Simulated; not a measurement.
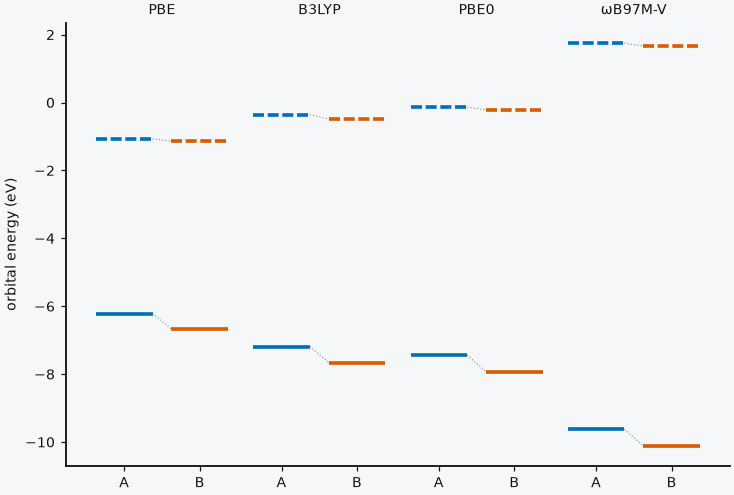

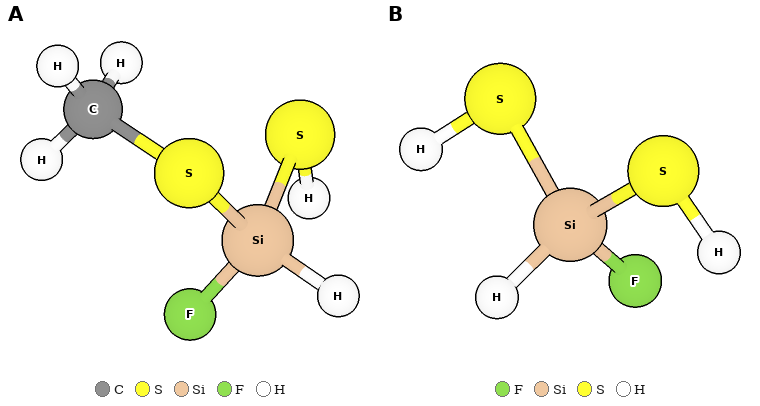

One change: A, CH₅FS₂Si (SMILES CS[Si@@H](F)S), becomes B, SiH₃S₂F (SMILES F[SiH](S)S). CH₃ on S is replaced by H. HOMO (solid) and LUMO (dashed) computed in def2-TZVPP at PBE0-D4/def2-TZVP geometries, both minima by their frequencies, gas phase. Empty levels above zero depend strongly on the basis.

### What does the change do to HOMO and LUMO?

PBE: the HOMO falls by 0.46 eV, the LUMO falls by 0.07 eV, and the separation goes from 5.14 to 5.53 eV. B3LYP: the HOMO falls by 0.47 eV, the LUMO falls by 0.14 eV, and the separation goes from 6.83 to 7.17 eV. PBE0: the HOMO falls by 0.49 eV, the LUMO falls by 0.08 eV, and the separation goes from 7.31 to 7.71 eV. ωB97M-V: the HOMO falls by 0.49 eV, the LUMO falls by 0.09 eV, and the separation goes from 11.37 to 11.77 eV.

### Do the functionals agree on the effect?

They agree on the direction for both levels; the HOMO shift lies between −0.49 and −0.46 eV and the LUMO shift between −0.14 and −0.07 eV, while the separations themselves differ by up to 6.2 eV between functionals.

Caveats: one conformer of each flexible molecule.
